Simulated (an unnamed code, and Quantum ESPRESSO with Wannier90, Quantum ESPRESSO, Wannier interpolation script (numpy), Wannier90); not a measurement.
**1T BiSCl monolayer: Hall conductivities by two programs**

Aim: run one cell of 1T BiSCl monolayer through two programs and see how far the Hall conductivities agree.

Program: unnamed code, and Quantum ESPRESSO with Wannier90. Level of theory: PBE, plane waves, spinors with spin–orbit coupling; Wannier interpolation. Results are calculated unless marked as measured.

### Step 1. The structure

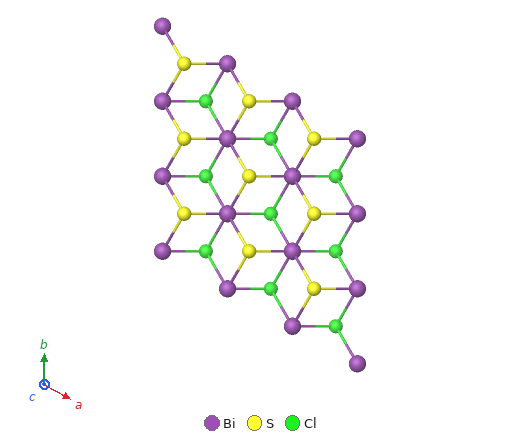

The cell as given, from above (bismuth purple, sulfur yellow, chlorine green). 3×3×1 cells are drawn. Some periodic images of atoms are drawn too.

The cell holds 3 atoms: 1 Bi, 1 S and 1 Cl. Its edges and angles: a = 3.451 Å, b = 3.451 Å, c = 15.900 Å, α = 90.0°, β = 90.0°, γ = 120.0°. own sheet built from covalent radii, 13 A of vacuum; start for a relaxation. Vacuum lies along c.

 

### Step 2. Coarse relaxation

The built sheet is only a guess, so atoms and in-plane cell are relaxed first, cheaply: no spin–orbit coupling and a coarse mesh. The height of the cell is held.

Input file input.yaml:

```yaml
crystal:
  lattice:
    - [3.45058, 0.0, 0.0]
    - [-1.72529, 2.98829, 0.0]
    - [0.0, 0.0, 15.9]
  atoms:
    - { symbol: Bi, position: [0.0, 0.0, 0.49895308] }
    - { symbol: S, position: [0.33333333, 0.66666667, 0.59178357] }
    - { symbol: Cl, position: [0.66666667, 0.33333333, 0.40926335] }
kpoints:
  mp_grid: { grid: [6, 6, 1] }
scf:
  occupations: { method: fermi_dirac, width: 0.05 }
  max_iter: 100
hamiltonian:
  xc: pbe
relax:
  adjacent_minimum: "off"
  f_tol: 0.05
  max_steps: 40
  cell: { fix: [c, alpha, beta] }
```

Run with:

```bash
$ dft run input.yaml --threads 4 --pin off --max-ram 10240MiB --backend cpu --events-out ev --progress --plain --runs-dir out
```

Numbers of over 12 decimals in the logs are rounded to 6 here.

Log:

```text
Engine: dft, x86_64-unknown-linux-gnu
Pseudopotentials: kind: paw
Pseudopotential: Bi, paw, valence charge 15, recommended cutoff 420 eV (normal), Bi.paw
Pseudopotential: S, paw, valence charge 6, recommended cutoff 420 eV (normal), S.paw
Pseudopotential: Cl, paw, valence charge 7, recommended cutoff 420 eV (normal), Cl.paw
Functional definition: PBE
  parameter kappa = 0.804
[...]
F+E_penalty+E_count = -14380.05434260 eV   max|allowed force component| = 2.590e-2 eV/Å   (the final SCF, on the basis selected at the relaxed cell)
  cell:  # Å, volume = 227.9322 Å³
    - [4.068543, 2.286922603190927e-17, 0]
    - [-2.034272, 3.523462, 0]
    - [0, 0, 15.9]
  atoms:
    - { symbol: Bi, position: [4.1503772240212394e-18, 0, 0.507066] }
    - { symbol: S, position: [0.333333, 0.666667, 0.596571] }
    - { symbol: Cl, position: [0.666667, 0.333333, 0.396363] }
[key lines of the parts left out:]
SCF converged after 6 iterations
Free energy (F): -14380.054343 eV
Fermi energy:    -1.545610 eV
P = ⅓ Tr σ = -0.0057 GPa (-0.057 kbar)
```

Elapsed: 7.5 s, on 4 threads of Intel Xeon Platinum 8375C at 2.90GHz (Ice Lake), shared host; peak memory 0.59 GiB; 22 s of CPU time.

Relaxation path:

```tsv
step	energy less that of the first step (eV)	largest force component (eV/Å)	pressure (GPa)	volume (Å³)
1	0.0000	7.0373	18.74	163.95
2	-2.2051	3.1947	10.11	171.67
3	-3.2751	1.0982	4.29	188.39
4	-3.6418	0.3791	1.67	206.10
5	-3.7376	0.0955	0.24	222.02
6	-3.7395	0.0273	0.00	223.46
7*	-3.7646	0.0280	0.19	223.46
8	-3.7681	0.0287	0.04	226.96
9	-3.7682	0.0259	0.00	227.93
10*	-3.7684	0.0259	-0.01	227.93
```

Relaxation steps marked * repeat the geometry before them on a plane-wave basis chosen anew for their cell, so energy and pressure can jump there.

The run keeps the 6 symmetry operations that it works with, so distortions that break them were not tested.

```tsv
cell as run	before	after	change
a (Å)	3.451	4.069	+17.9 %
b (Å)	3.451	4.069	+17.9 %
```

The atoms that moved most (Å, along periodic axes as changes of fractional coordinates times the final cell, across vacuum about the mean position):

```tsv
atom	dx	dy	dz	length
Cl3	0.000	0.000	-0.205	0.205
Bi1	0.000	0.000	0.129	0.129
S2	0.000	0.000	0.076	0.076
```

The relaxed structure:

```cif
data_structure
_symmetry_space_group_name_H-M 'P 1'
_symmetry_Int_Tables_number 1
_cell_length_a 4.0685
_cell_length_b 4.0685
_cell_length_c 15.9000
_cell_angle_alpha 90.000
_cell_angle_beta 90.000
_cell_angle_gamma 120.000
_cell_volume 227.93
loop_
_atom_site_label
_atom_site_type_symbol
_atom_site_fract_x
_atom_site_fract_y
_atom_site_fract_z
_atom_site_occupancy
Bi1 Bi 0.00000 0.00000 0.50707 1
S2 S 0.33333 0.66667 0.59657 1
Cl3 Cl 0.66667 0.33333 0.39636 1
```

### Step 3. Relaxation

A finer mesh and a tighter force limit finish the relaxation; a new start also renews the basis for the changed cell.

Input file input.yaml:

```yaml
crystal:
  lattice:
    - [4.0685430629, 0.0, 0.0]
    - [-2.0342715315, 3.5234616489, 0.0]
    - [0.0, 0.0, 15.9]
  atoms:
    - { symbol: Bi, position: [0.0, 0.0, 0.507065909] }
    - { symbol: S, position: [0.3333333333, 0.6666666667, 0.5965709347] }
    - { symbol: Cl, position: [0.6666666667, 0.3333333333, 0.3963631563] }
kpoints:
  mp_grid: { grid: [7, 7, 1] }
scf:
  occupations: { method: fermi_dirac, width: 0.05 }
  max_iter: 100
hamiltonian:
  xc: pbe
relax:
  adjacent_minimum: "off"
  f_tol: 0.01
  max_steps: 60
  cell: { fix: [c, alpha, beta] }
```

Log:

```text
[...]
Crystal: 3 atoms, lattice volume = 227.932 Å³
Basis set: ecut = 420 eV, 4433 PW (Γ), exchange–correlation on 60×60×216 points (8 copies of the dense FFT grid, shifted against one another)
Bands: 18, of which v1, the nominal top of the filled ones, is band 14 counted from 1 (13 counted from 0)
Symmetry: 6 space group operations
[...]
k-points: 8 of 49 (time reversal used)
[...]
-0.000000       0.000000      -0.000174
  P = ⅓ Tr σ = -0.0024 GPa (-0.024 kbar)
--- Relaxed structure (3 steps of the walk, 2 accepted, 1 SCFs on fresh bases) ---
[...]
cell:  # Å, volume = 227.8780 Å³
    - [4.068060, 2.8864009579824052e-11, 0]
    - [-2.034030, 3.523043, 0]
    - [0, 0, 15.9]
  atoms:
    - { symbol: Bi, position: [0, 0, 0.507150] }
    - { symbol: S, position: [0.333333, 0.666667, 0.596547] }
    - { symbol: Cl, position: [0.666667, 0.333333, 0.396302] }
[key lines of the parts left out:]
SCF converged after 6 iterations
Free energy (F): -14380.055120 eV
Fermi energy:    -1.539223 eV
```

Elapsed: 3 s, on 4 threads; peak memory 0.6 GiB.

Little changed from the start: no atom moved by 0.005 Å and no cell edge by 0.1 %.

The relaxations use PAW potentials, the runs below norm-conserving ones.

### Step 4. SCF on spinors, the unnamed code

Without spin–orbit coupling the spin Hall conductivity of a non-magnetic crystal vanishes, so the run uses two-component states. It also sets the energy scale for the windows of the Wannier step. A path through the zone is solved too, as a test for the model.

Input file input.yaml:

```yaml
crystal:
  lattice:
    - [4.0680601144, 0.0, 0.0]
    - [-2.0340300572, 3.5230434032, 0.0]
    - [0.0, 0.0, 15.9]
  atoms:
    - { symbol: Bi, position: [0.0, 0.0, 0.5071504416] }
    - { symbol: S, position: [0.3333333333, 0.6666666667, 0.5965471072] }
    - { symbol: Cl, position: [0.6666666667, 0.3333333333, 0.3963024512] }
kpoints:
  mp_grid: { grid: [6, 6, 1] }
  band_path:
    path:
      - [0.0, 0.0, 0.0]
      - [0.5, 0.0, 0.0]
      - [0.3333333333, 0.3333333333, 0.0]
      - [0.0, 0.0, 0.0]
    npoints: 15
scf:
  occupations: { method: fermi_dirac, width: 0.05 }
  n_extra_bands: 8
  max_iter: 120
hamiltonian:
  xc: pbe
  pseudopotentials: { kind: nc_fr }
magnetization:
  noncollinear: true
  spin_orbit: true
basis:
  ecutwfc: 720.0
output:
  write_bands: true
  eigenvalues: true
checkpoint:
  write: ck
```

Log:

```text
Warning: basis.ecutwfc = 720 eV is below the records' recommended 897.975746 eV, and the density's cutoff is lower with it unless basis.ecutrho_ratio is high enough to keep the records' density cutoff: compare with a run at a higher cutoff
[...]
k-point 0: bands = [... 24 lower, -3.3482, -3.3482, -2.7877, -2.7877, -1.2180, -1.2180, 0.6533, 0.6533, ... 4 higher]
  k-point 1: bands = [... 24 lower, -3.5177, -3.5078, -2.5186, -2.5092, -0.7356, -0.5372, 0.9891, 1.0684, ... 4 higher]
  k-point 2: bands = [... 24 lower, -3.6308, -3.6188, -2.9076, -2.8282, -0.1800, -0.0711, 1.5110, 1.6523, ... 4 higher]
  k-point 6: bands = [... 24 lower, -3.6329, -3.5674, -2.7269, -2.7208, 0.5819, 0.7695, 1.8378, 2.2841, ... 4 higher]
[key lines of the parts left out:]
SCF converged after 9 iterations
Magnetization: |M| = 0.0000 μB,  M = (+0.0000, +0.0000, +0.0000) μB
Free energy (F): -2969.866479 eV
Fermi energy:    -1.811227 eV
```

Elapsed: 22 s, on 4 threads; peak memory 1.6 GiB; 88 s of CPU time.

Read from the output:

| Item | Value |
| --- | --- |
| Fermi energy | -1.811 eV |
| gap, the smaller of mesh and path | 1.227 eV |

The run, held to time reversal, converged; its Fermi energy lies at -1.81 eV on this program's zero.

The cutoff lies under the one recommended for these potentials, to save time; total energies need not be converged at it.

### Step 5. Topological invariants

The run restarts from the converged density, follows the filled states over planes of the zone, and reads parities where the symmetry of the state allows it.

input.yaml, the sections that differ from step 4:

```yaml
kpoints:
  mp_grid: { grid: [6, 6, 1] }
checkpoint:
  read: ck
output:
  topological_invariants: true
# crystal, scf, hamiltonian, magnetization, basis: as in step 4
```

Log:

```text
[...]
Crystal: 3 atoms, lattice volume = 227.878 Å³
Basis set: ecut = 720 eV, 9987 PW (Γ)
Bands: 36, of which v1, the nominal top of the filled ones, is band 28 counted from 1 (27 counted from 0)
Symmetry: 6 space group operations + 6 with time reversal
[...]
k-points: 7 of 36 (time reversal used)
[...]
--- Topological invariants of the lowest 28 bands, as many as the electrons (of this functional, at the state reached) ---
  two sampled axes: the sheet's index is ν = 0
  bands 28 and 29 are separated throughout the plane, as estimated from the states at the SCF's k-points
  smallest direct gap kept (no minimum is searched for): 1.4341 eV, known to 9.3e-4 eV, at k = (0.0417, 0.0417, 0.0000) in reciprocal vectors
  plane       ν
  k3 = 0      0
[key lines of the parts left out:]
Converged-ψ floor refinement (derivative, response, wavefunction or occupation consumer): ⟨swp⟩=6.6  Hψ=2045  notcnv=0
SCF converged after 3 iterations
Magnetization: |M| = 0.0000 μB,  M = (+0.0000, +0.0000, +0.0000) μB
Free energy (F): -2969.866479 eV
Fermi energy:    -1.811257 eV
```

The job ended after 16 s (4 threads; peak memory 1.6 GiB).

Planes of the zone:

```tsv
normal	place	result
b3	centre	ν = 0
```

The Z₂ index is 0: no edge states are protected by time reversal.

### Step 6. Wannier functions

Hall sums need up to millions of k-points, far too many to solve directly. Wannier functions carry the Hamiltonian from a coarse mesh to any point. States in the frozen window are kept exactly on the mesh, and the wide outer window gives the s and p orbitals states to project on.

Trial orbitals: Bi 6s, Bi 6p, S 3s, S 3p, Cl 3s and Cl 3p (24 spinor functions). The windows are counted from -1.86 eV, midway between the highest filled and the lowest empty state of the run before: outer to 10.0 eV above it, frozen to 3.0 eV.

input.yaml, as its differences from that of step 5:

```diff
@@ -25,3 +25,14 @@
   read: ck
+  post_process_only: true
 output:
-  topological_invariants: true
+  wannier:
+    kmesh: [4, 4, 1]
+    projections:
+      - { species: Bi, l: s, shell: 6 }
+      - { species: Bi, l: p, shell: 6 }
+      - { species: S, l: s, shell: 3 }
+      - { species: S, l: p, shell: 3 }
+      - { species: Cl, l: s, shell: 3 }
+      - { species: Cl, l: p, shell: 3 }
+    seedname: w
+    disentanglement: { window: [-16.85, 8.14], frozen_window: [-16.85, 1.18] }
```

Log:

```text
[...]
Crystal: 3 atoms, lattice volume = 227.878 Å³
Basis set: ecut = 720 eV, 9987 PW (Γ)
Bands: 36, of which v1, the nominal top of the filled ones, is band 28 counted from 1 (27 counted from 0)
Symmetry: 6 space group operations + 6 with time reversal
[...]
k-points: 7 of 36 (time reversal used)
Projection manifold: j_resolved (fully-relativistic pseudo-atomic orbitals)
[...]
--- Band table (eV; the first three rows and the last of 7) ---
  k-point 0: bands = [... 24 lower, -3.3482, -3.3482, -2.7877, -2.7877, -1.2180, -1.2180, 0.6533, 0.6533, ... 4 higher]
  k-point 1: bands = [... 24 lower, -3.5177, -3.5078, -2.5186, -2.5092, -0.7356, -0.5372, 0.9891, 1.0684, ... 4 higher]
  k-point 2: bands = [... 24 lower, -3.6308, -3.6188, -2.9076, -2.8282, -0.1800, -0.0711, 1.5110, 1.6523, ... 4 higher]
  k-point 6: bands = [... 24 lower, -3.6329, -3.5674, -2.7269, -2.7208, 0.5819, 0.7695, 1.8378, 2.2841, ... 4 higher]
[key lines of the parts left out:]
Magnetization: |M| = 0.0000 μB,  M = (+0.0000, +0.0000, +0.0000) μB
Free energy (F): -2969.866479 eV
Fermi energy:    -1.811227 eV
```

The job ended after 18 s (4 threads; peak memory 1.4 GiB; 70 s of CPU time).

The run warns that some states missed the solver's threshold; the test on the path below shows whether that reached the model.

The run wrote the overlaps, projections and energies for the next step.

### Step 7. Berry-phase sums

The spin Berry curvature peaks sharply where spin–orbit coupling splits states near the Fermi energy, so the sum is repeated on finer meshes, and a temperature smooths the occupation step.

A script picks the subspace from the projections, lowers the spread by a short descent, and takes spin and orbital operators from the orthonormalised projections. Pairs of states closer than 0.02 eV are damped in the spin and orbital sums (the key broadening serves the optics alone). Meshes are rounded to multiples of the Wannier mesh, and the results are averaged over the point group, which imposes its zeros and equalities. The tops of the windows are set anew from the energies on the Wannier mesh. The cell holds 15.9 Å along the normal, vacuum included. Logs give S/cm of that cell; tables and results give the sheet's conductance, and components with a current or field along the normal have no meaning.

Input file berry.in:

```
seed = w
model = projections
fermi_energy = -1.86464
temperature = 300
threads = 4
meshes = 48 48 1  100 100 1  148 148 1
reduce_mesh = true
outer_window = -16.85 8.04
frozen_window = -16.85 1.44
subspace_iterations = 15
spread_steps = 150
start = atomic
broadening = 0.1
plane = -0.5 -0.5 -0.0  1 0 0  0 1 0
plane_points = 61
bands_file = bands.tsv
path = 0 0 0  0.5 -0 0  0.33333333 0.33333333 0  0 0 0
check_window = 2.11
```

Run with:

```bash
$ python berry.py berry.in
```

Log:

```text
Wannier interpolation of Berry-phase quantities

 bands 52, functions 24, k-points 16 (4 4 1), neighbours 8
 states in the outer window: 38 to 40; frozen: 20 to 22
 subspace: Omega_I = 25.9923 A^2 after 15 iterations; least singular value of the projections 6.33e-01; spread descent 150 steps; share on the trial orbitals 0.9952
 total spread 32.4562 A^2
   n      centre (A)                     spread (A^2)
   1    0.5146    0.3237    7.7980     1.8680
   2    0.0844    0.4860    7.6441     1.7799
   3    0.0441    0.0184    8.6756     1.9020
   4    0.0372    0.0975    8.7119     1.7529
   5   -0.5451    0.2843    7.9216     1.9854
   6   -0.1566    0.0619    8.0577     2.5555
[...]
sums are averaged over 12 operations of the point group (6 with time reversal)

 bands on the path within 2.11 eV of the Fermi level: miss against the run's own, r.m.s. 13.0 meV, largest 48 meV (655 levels)
 model ready after 1 s

 anomalous Hall conductivity at the Fermi level (S/cm)
   mesh            T = 0: yz          zx          xy    |  T: yz          zx          xy       seconds   points summed
   48   48    1          0.0         0.0         0.0  |         0.0         0.0         0.0       0.7      2304
  100  100    1          0.0         0.0         0.0  |         0.0         0.0         0.0       0.3      1040
  148  148    1          0.0         0.0         0.0  |         0.0         0.0         0.0       0.6      2128
 mesh 48 48 1: spin Hall z:xy x:yz y:zx      -3.2      -0.6       1.2; orbital      34.3      42.6      43.9; Nernst   0.000   0.000   0.000
 mesh 100 100 1: spin Hall z:xy x:yz y:zx      -3.3      -0.7       1.1; orbital      34.3      42.6      44.0; Nernst   0.000   0.000   0.000
 mesh 148 148 1: spin Hall z:xy x:yz y:zx      -3.3      -0.7       1.1; orbital      34.3      42.6      44.0; Nernst   0.000   0.000   0.000
 largest part removed by the averaging on the shifted mesh 48 48 1 (noise of model and mesh): ahc 0, shc 0, ohc 2

 at the Fermi level, T = 300 K: states below 18.000, density of states 0.000 /eV a cell
[...]
plasma energies xx yy zz (eV):    0.000    0.000    0.000
[...]
spin Hall conductivity ((hbar/e) S/cm); rows current, columns field
   x         0.8        0.0        0.0
             0.0       -0.8       -0.7
             0.0       -1.1        0.0
   y         0.0       -0.8        0.7
            -0.8        0.0        0.0
             1.1        0.0        0.0
   z         0.0       -3.3        0.0
             3.3        0.0        0.0
             0.0        0.0        0.0
 orbital (atom-centred) Hall conductivity ((hbar/e) S/cm); rows current, columns field
   x        -1.9        0.0        0.0
             0.0        1.9       42.6
             0.0      -44.0        0.0
   y         0.0        1.9      -42.6
             1.9        0.0        0.0
            44.0        0.0        0.0
   z         0.0       34.3        0.0
           -34.3        0.0        0.0
             0.0        0.0        0.0
[...]
curvature map on 61 x 61 points: largest |Omega| x y z (A^2)        1.7        1.8        2.7

 done after 4 s
```

The job ended after 4.8 s (4 threads; peak memory 0.11 GiB).

The model follows the run's bands within 2.11 eV of the Fermi energy to 13 meV r.m.s. and 48 meV at worst, inside the 50 and 400 meV that were set as limits.

On the meshes from coarse to fine the spin Hall component z:xy at 300 K reads -0.013, -0.014 and -0.014 (hbar/e) e²/h. The value is small.

T = 300 K, mesh [148, 148, 1]. The spin Hall conductivity, z:xy by shift of the Fermi energy, zero at the neutral filling:

```tsv
shift of the Fermi energy (eV)	spin Hall conductivity, z:xy ((hbar/e) e²/h)
-1.4	0.0140
-1.2	-0.529
-1.0	-0.616
-0.8	-0.036
-0.6	0.251
-0.4	-0.013
-0.2	-0.014
0.0	-0.014
0.2	-0.014
0.4	-0.014
0.6	-0.0610
0.8	-0.182
1.0	-0.099
1.2	0.0290
1.4	0.249
```

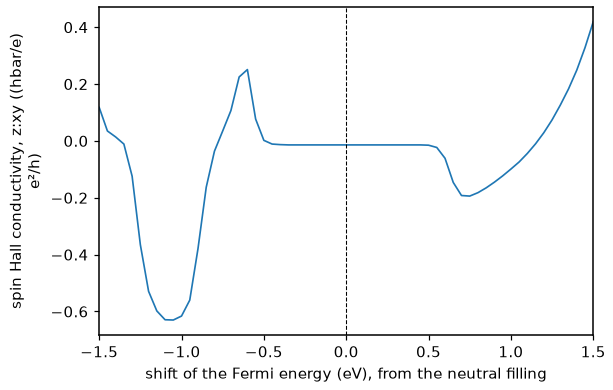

Spin Hall conductivity, z:xy against shift of the Fermi energy.

### Step 8. Self-consistent run, Quantum ESPRESSO

The second program starts from the same cell.

Input file scf.in:

```
&control
  calculation = 'scf', prefix = 'w', outdir = './tmp', pseudo_dir = './pseudo'
/
&system
  ibrav = 0, nat = 3, ntyp = 3
  ecutwfc = 56
  occupations = 'smearing', smearing = 'fd', degauss = 0.003675
  nbnd = 37
  noncolin = .true., lspinorb = .true.
/
&electrons
  conv_thr = 1e-09, mixing_beta = 0.4, mixing_mode = 'plain', electron_maxstep = 100
/
CELL_PARAMETERS angstrom
 4.06806011 0.00000000 0.00000000
 -2.03403006 3.52304340 0.00000000
 0.00000000 0.00000000 15.90000000
ATOMIC_SPECIES
 Bi 1.0 Bi.upf
 S 1.0 S.upf
 Cl 1.0 Cl.upf
ATOMIC_POSITIONS crystal
 Bi -0.00000000 0.00000000 0.50715044
 S 0.33333333 0.66666667 0.59654711
 Cl 0.66666667 0.33333333 0.39630245
K_POINTS automatic
 6 6 1 0 0 0
```

Run with:

```bash
$ OMP_NUM_THREADS=1 mpirun -n 4 pw.x -nk 4 -in scf.in > scf.out
```

Log:

```text
[excerpt: banner, timings and solver notes left out]
Program PWSCF v.7.5 starts
     bravais-lattice index     =            0
     lattice parameter (alat)  =       7.6875  a.u.
     unit-cell volume          =    1537.7973 (a.u.)^3
     number of atoms/cell      =            3
     number of atomic types    =            3
     number of electrons       =        28.00
     number of Kohn-Sham states=           37
[...]
Called by electrons:
     Called by c_bands:
     Called by *egterg:
     Called by h_psi:
     General routines
     Parallel routines
=------------------------------------------------------------------------------=
   JOB DONE.
=------------------------------------------------------------------------------=
=------------------------------------------------------------------------------=
   JOB DONE.
=------------------------------------------------------------------------------=
[key lines of the parts left out:]
!    total energy              =    -218.78207017 Ry
the Fermi energy is    -1.8091 ev
convergence has been achieved in  12 iterations
```

This step gave:

```yaml
fermi_energy: -1.809 eV
```

The run, held to time reversal, converged; its Fermi energy lies at -1.81 eV on this program's zero.

[end of part 1 of 2]

[Logs and program files are shortened in this print: banners, set-up blocks, solver, clock and traceback lines can be left out without a mark of their own.]

[Logs are printed without paths, hosts, clocks, repeated set-up lines and the standing remarks that a program may print on its own settings, such as how far it seeks lower states.]

[Hosts, paths, dates, database ids (printed as entryN), source tags and the programs' standing remarks are cut or masked in the printed files.]

[Where a cell is said to come from a database of computed structures, the database is the Materials Project.]

[Lattice constants of own cells that a recipe calls measured were typed without a cited source.]
